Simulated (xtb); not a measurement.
**CH5GeN (SMILES C=[N][GeH3]) at GFN2-xTB**

Aim: the adiabatic singlet–triplet gap of CH5GeN at GFN2-xTB, from 2 runs. 

The calculation is run with xtb 6.7.1.

4 further runs of the same task are left out: 3 that didn't finish, 1 set aside as unsound or not needed.

## (1) Starting point

CH5GeN: 8 atoms, total charge 0, spin state singlet. As SMILES, `C=[N][GeH3]`. Geometry: a rough force-field guess. The run starts from this shape.

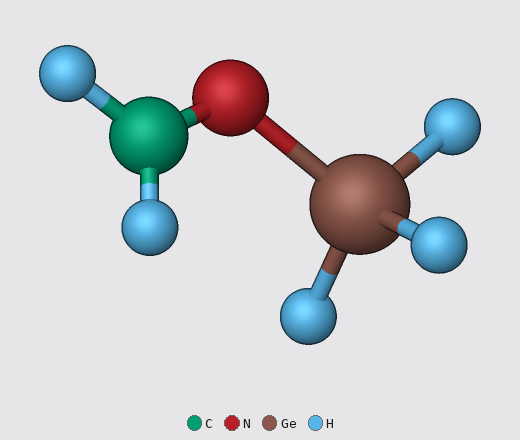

The structure, seen from a chosen angle (carbon teal, nitrogen red, germanium brown, hydrogen blue).

## (2) A geometry optimisation at GFN2-xTB

Contents of input.sdf:

```

     RDKit          3D

  8  7  0  0  0  0  0  0  0  0999 V2000
   -0.5314    1.0188   -0.9876 C   0  0  0  0  0  0  0  0  0  0  0  0
    0.4920    0.4358   -0.6870 N   0  0  0  0  0  0  0  0  0  0  0  0
    0.4870   -0.7955    0.6810 Ge  0  0  0  0  0  4  0  0  0  0  0  0
   -1.4338    0.8971   -0.4673 H   0  0  0  0  0  0  0  0  0  0  0  0
   -0.5647    1.7746   -1.8294 H   0  0  0  0  0  0  0  0  0  0  0  0
    0.1113   -0.0843    2.0166 H   0  0  0  0  0  0  0  0  0  0  0  0
    1.9740   -1.3817    0.8417 H   0  0  0  0  0  0  0  0  0  0  0  0
   -0.4423   -1.9219    0.3763 H   0  0  0  0  0  0  0  0  0  0  0  0
  2  1  2  0
  3  2  1  0
  4  1  1  0
  5  1  1  0
  6  3  1  0
  7  3  1  0
  8  3  1  0
M  END
$$$$
```

The run is started by

```sh
xtb -c 0 --json --opt --gfn2 --parallel 1 -- input.sdf > input.out 2> xtb.err
```

Log:

```text
* xtb version 6.7.1
[...]
          :  # basis functions                  23          :
[...]
          :  # electrons                        18          :
[...]
          :  Hamiltonian                  GFN2-xTB          :
[...]
          :  net charge                          0          :
          :  unpaired electrons                  0          :
[...]
   *** convergence criteria satisfied after 12 iterations ***
[...]
   *** GEOMETRY OPTIMIZATION CONVERGED AFTER 25 ITERATIONS ***
[...]
   *** convergence criteria satisfied after 3 iterations ***
[...]
         ::                     SUMMARY                     ::
         :::::::::::::::::::::::::::::::::::::::::::::::::::::
         :: total energy              -9.490678356607 Eh    ::
         :: gradient norm              0.000269663844 Eh/a0 ::
         :: HOMO-LUMO gap              2.974665725287 eV    ::
         ::.................................................::
         :: SCC energy                -9.599290489074 Eh    ::
         :: -> isotropic ES            0.004437430571 Eh    ::
         :: -> anisotropic ES          0.002662811131 Eh    ::
         :: -> anisotropic XC          0.010953884974 Eh    ::
         :: -> dispersion             -0.003475889544 Eh    ::
         :: repulsion energy           0.108612132467 Eh    ::
         :: add. restraining           0.000000000000 Eh    ::
         :: total charge              -0.000000000000 e     ::
         :::::::::::::::::::::::::::::::::::::::::::::::::::::
[...]
         9        2.0000           -0.3725601             -10.1379 (HOMO)
        10                         -0.2632432              -7.1632 (LUMO)
[...]
     #   Z          covCN         q      C6AA      α(0)
     1   6          2.816     0.059    26.676     8.462
     2   7          1.743    -0.221    26.607     7.634
     3  32          3.707     0.135   169.115    23.349
     4   1          0.924     0.024     2.670     2.555
     5   1          0.925     0.049     2.333     2.388
     6   1          0.937    -0.022     3.465     2.910
     7   1          0.940    -0.012     3.265     2.825
     8   1          0.940    -0.011     3.262     2.824
[...]
molecular dipole:
                 x           y           z       tot (Debye)
 q only:       -0.134       0.172       0.102
   full:       -0.348       0.460       0.226       1.574
molecular quadrupole (traceless):
[...]
          | TOTAL ENERGY               -9.490678356607 Eh   |
          | GRADIENT NORM               0.000269663844 Eh/α |
          | HOMO-LUMO GAP               2.974665725287 eV   |
           -------------------------------------------------
[...]
```

Standard error:

```text
normal termination of xtb
```

Run time: 0.062 s. Hardware: 1 thread of Arm Neoverse V2, shared host.

Step by step:

```
step  energy from the first frame kept (eV)
   0                                 0.0000
   1                                -0.2411
   2                                -0.2412
   3                                -0.2762
   4                                -0.2816
   5                                -0.2874
   6                                -0.2908
   7                                -0.2926
   8                                -0.2936
   9                                -0.2955
  10                                -0.2996
  11                                -0.3041
  12                                -0.3132
  13                                -0.3210
  14                                -0.3373
  15                                -0.3052
  16                                -0.3533
  17                                -0.3557
  18                                -0.3627
  19                                -0.3648
  20                                -0.3675
  21                                -0.3688
  22                                -0.3686
  23                                -0.3697
  24                                -0.3698
```

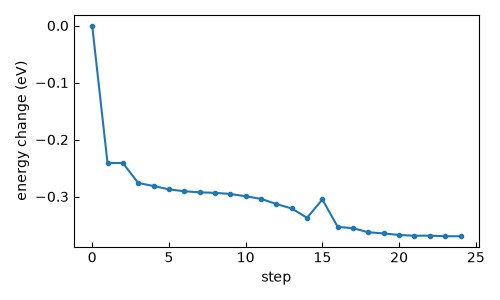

Energy along the run.

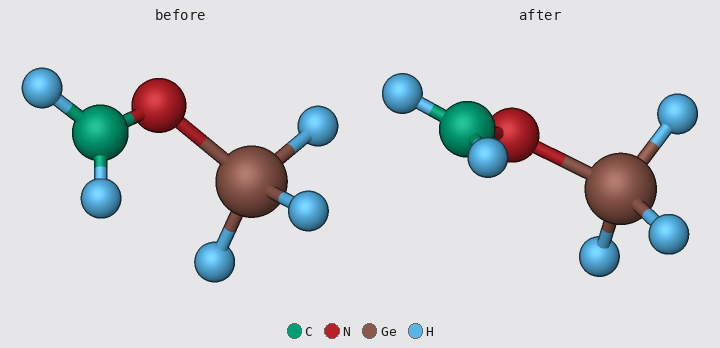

Before and after, at one scale.

After the run. Bond lengths: C1–N2 1.251 Å, N2–Ge3 1.819 Å, C1–H4 1.095 Å, C1–H5 1.089 Å, Ge3–H6 1.506 Å, Ge3–H7 1.489 Å, Ge3–H8 1.490 Å. Angles: C1–N2–Ge3 131.4°, N2–C1–H4 125.4°, N2–C1–H5 119.2°, N2–Ge3–H6 116.8°, N2–Ge3–H7 104.3°, N2–Ge3–H8 104.4°, H4–C1–H5 115.4°, H6–Ge3–H7 110.4°, H6–Ge3–H8 110.5°, H7–Ge3–H8 110.1°.

## (3) The triplet: an optimisation with harmonic vibrations at GFN2-xTB

Contents of input.sdf:

```

     RDKit          3D

  8  7  0  0  0  0  0  0  0  0999 V2000
   -0.5185    1.1194   -0.9866 C   0  0  0  0  0  0  0  0  0  0  0  0
    0.1282    0.0661   -0.7962 N   0  0  0  0  0  0  0  0  0  0  0  0
    0.4405   -0.8960    0.7153 Ge  0  0  0  0  0  4  0  0  0  0  0  0
   -1.0469    1.6886   -0.2141 H   0  0  0  0  0  0  0  0  0  0  0  0
   -0.5799    1.5295   -1.9933 H   0  0  0  0  0  0  0  0  0  0  0  0
   -0.1501   -0.3620    1.9932 H   0  0  0  0  0  0  0  0  0  0  0  0
    1.9255   -0.9547    0.8137 H   0  0  0  0  0  0  0  0  0  0  0  0
   -0.1067   -2.2479    0.4123 H   0  0  0  0  0  0  0  0  0  0  0  0
  2  1  2  0
  3  2  1  0
  4  1  1  0
  5  1  1  0
  6  3  1  0
  7  3  1  0
  8  3  1  0
M  END
$$$$
```

The run is started by

```sh
xtb --acc 0.01 --dipole --pop -c 0 -u 2 --ohess extreme -P 1 -- input.sdf | tee run.log
```

Log:

```text
* xtb version 6.7.1
[...]
          :  # basis functions                  23          :
[...]
          :  # electrons                        18          :
[...]
          :  Hamiltonian                  GFN2-xTB          :
[...]
          :  net charge                          0          :
          :  unpaired electrons                  2          :
[...]
   *** convergence criteria satisfied after 16 iterations ***
[...]
   *** GEOMETRY OPTIMIZATION CONVERGED AFTER 29 ITERATIONS ***
[...]
   *** convergence criteria satisfied after 3 iterations ***
[...]
         ::                     SUMMARY                     ::
         :::::::::::::::::::::::::::::::::::::::::::::::::::::
         :: total energy              -9.383107440612 Eh    ::
         :: gradient norm              0.000026008338 Eh/a0 ::
         :: HOMO-LUMO gap              4.576267176815 eV    ::
         ::.................................................::
         :: SCC energy                -9.474361961137 Eh    ::
         :: -> isotropic ES            0.002789480258 Eh    ::
         :: -> anisotropic ES          0.002406999951 Eh    ::
         :: -> anisotropic XC          0.007255371017 Eh    ::
         :: -> dispersion             -0.003323281687 Eh    ::
         :: repulsion energy           0.091254520525 Eh    ::
         :: add. restraining           0.000000000000 Eh    ::
         :: total charge              -0.000000000000 e     ::
         :::::::::::::::::::::::::::::::::::::::::::::::::::::
[...]
        10        1.0000           -0.2767784              -7.5315 (HOMO)
        11                         -0.1086037              -2.9553 (LUMO)
[...]
     #   Z          covCN         q      C6AA      α(0)
     1   6          2.778    -0.086    30.140     8.992
     2   7          1.745    -0.164    25.283     7.442
     3  32          3.666     0.125   169.468    23.381
     4   1          0.925     0.075     2.032     2.229
     5   1          0.925     0.075     2.032     2.229
     6   1          0.938    -0.007     3.173     2.785
     7   1          0.938    -0.007     3.173     2.785
     8   1          0.936    -0.012     3.275     2.830
[...]
molecular dipole:
                 x           y           z       tot (Debye)
 q only:       -0.067      -0.064      -0.051
   full:       -0.148      -0.025      -0.149       0.537
molecular quadrupole (traceless):
[...]
          | TOTAL ENERGY               -9.383107440612 Eh   |
          | TOTAL ENTHALPY             -9.329985256603 Eh   |
          | TOTAL FREE ENERGY          -9.364929699010 Eh   |
          | GRADIENT NORM               0.000026008430 Eh/α |
[...]
```

Standard error:

```text
normal termination of xtb
```

It also wrote vibspectrum:

```text
$vibrational spectrum
#  mode     symmetry     wave number   IR intensity    selection rules
#                         cm**(-1)      (km*mol⁻¹)        IR
     1                      -0.00         0.00000          -
     2                      -0.00         0.00000          -
     3                       0.00         0.00000          -
     4                       0.00         0.00000          -
     5                       0.00         0.00000          -
     6                       0.00         0.00000          -
     7        a            118.25         7.84356         YES
     8        a            205.38         4.17342         YES
     9        a            297.86         1.71418         YES
    10        a            417.27       140.97756         YES
    11        a            498.87        15.18672         YES
    12        a            511.22       100.73942         YES
    13        a            638.01         4.21904         YES
    14        a            743.73       185.67906         YES
    15        a            798.38        69.35139         YES
    16        a            814.54       228.22100         YES
    17        a            903.54         0.93246         YES
    18        a           1287.12        33.15134         YES
    19        a           1418.94       104.71426         YES
    20        a           1882.18       247.96462         YES
    21        a           1990.47       317.80955         YES
    22        a           2003.57       325.79072         YES
    23        a           2927.75         1.40525         YES
    24        a           2941.93         1.69836         YES
$end
```

Run time: 0.15 s. Hardware: 1 thread of Arm Neoverse V2, shared host.

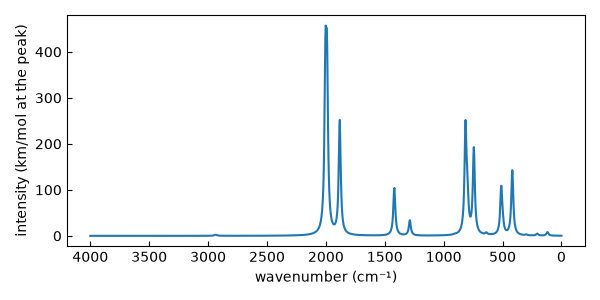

Harmonic infrared spectrum, unscaled, lines broadened by 10 cm⁻¹.

## (4) Results

At GFN2-xTB:

```
                                                              quantity         value
                              run 1, GFN2-xTB: total energy at the end   -9.49068 Eh
                                        run 1, GFN2-xTB: dipole moment        1.57 D
                                          run 1, GFN2-xTB: HOMO energy     -10.14 eV
                                          run 1, GFN2-xTB: LUMO energy      -7.16 eV
                                        run 1, GFN2-xTB: HOMO–LUMO gap       2.97 eV
                                    run 1, GFN2-xTB: dispersion energy  -9.13 kJ/mol
                       run 1, GFN2-xTB: mean polarisability (D4 model)    52.9 bohr³
                                      triplet: total energy at the end   -9.38311 Eh
                                                triplet: dipole moment        0.54 D
                                  triplet: HOMO energy (partly filled)      -7.53 eV
                                                  triplet: LUMO energy      -2.96 eV
                                            triplet: dispersion energy  -8.73 kJ/mol
                               triplet: mean polarisability (D4 model)    52.7 bohr³
                                   triplet: lowest harmonic wavenumber      118 cm⁻¹
                                  triplet: highest harmonic wavenumber     2942 cm⁻¹
                                            triplet: zero-point energy  122.0 kJ/mol
adiabatic energy of the triplet above the singlet (no zero-point term)      2.927 eV
```

The method runs without spin polarisation, so open shells lack the exchange term that lowers high spin: such gaps come out too high and can have the wrong sign. The adiabatic energy of the triplet above the singlet (no zero-point term) is 2.93 eV (68 kcal/mol). The optimisation (run 1, GFN2-xTB) took 25 steps and changed the energy by -0.370 eV. Mulliken charges (run 1, GFN2-xTB) run from -0.22 on N2 to +0.13 on Ge3. All 18 modes (triplet) are real, so the shape is a minimum at this level.
